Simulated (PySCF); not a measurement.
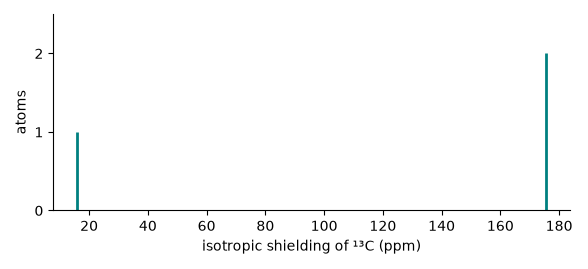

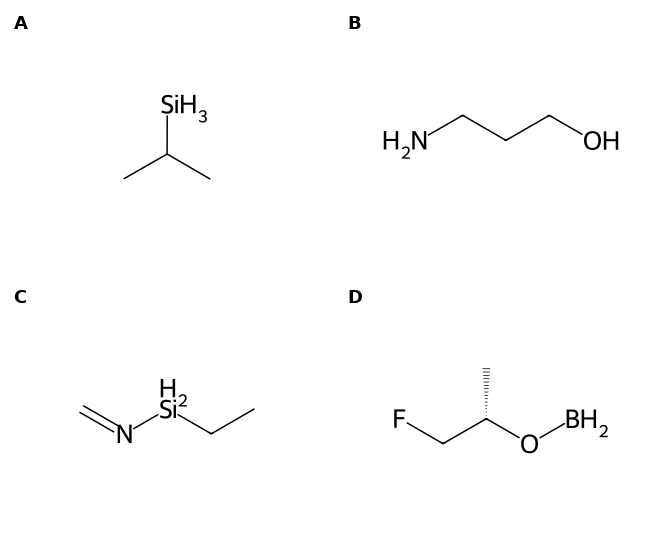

The sticks are computed shieldings of one of the molecules, for one fixed geometry (GFN2-xTB) with near-equal lines merged to their mean. Low shielding means a high chemical shift. Method: GIAO PBE0/pcSseg-1 NMR shielding, non-relativistic, gas phase (PySCF 2.14.0).

Question: Match the spectrum to a structure.

Answer: C, `C=N[SiH2]CC`. Its 3 C atoms give lines at 15.8, 175.6 (2 atoms) ppm.

The geometry is semi-empirical. Around Si such bond lengths and angles can be off by a tenth of an ångström or more and by several degrees, and values that hang on the shape move with them.

Run times: 4 timed runs behind this (PBE0/pcSseg-1 NMR shielding; inputs of 14 atoms) took 9.9 to 16 s of wall time each, on one thread (processor not recorded).
